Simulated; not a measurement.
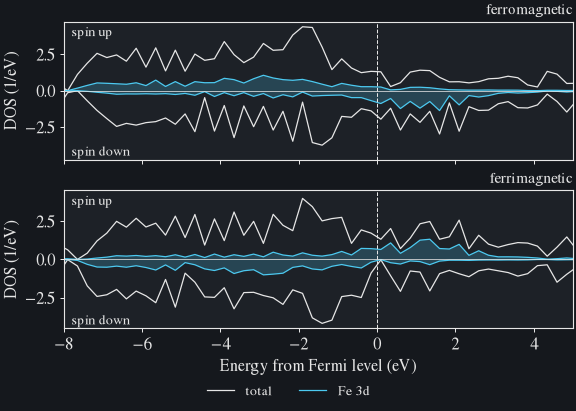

Spin-resolved densities of states of FeCoSi$_{2}$O$_{2}$F (interface cell), 7 atoms in the cell, in two magnetic states on the same cell (spin down negative; each from its own Fermi level). DFT with r2SCAN, PAW plane waves, spin-polarised, 5×4×4 k mesh, 500 eV cutoff, Fermi-Dirac smearing of 0.1 eV.

> How does the magnetic order change the electronic structure?

Ferromagnetic: net moment 3.2 μB, local moments 3.8 μB in all, metal; ferrimagnetic: net moment 1.9 μB, local moments 3.5 μB in all, metal.

> Which of these states is lowest in energy?

The two lowest lie within 6 meV an atom, the ferromagnetic one lower, which is too close to call at this level.

Cost: of two timed runs behind this (inputs of 7 atoms), the shorter took 2.9 min of wall time and the longer 4.5 min, on one thread (processor not recorded). The program was a development build.
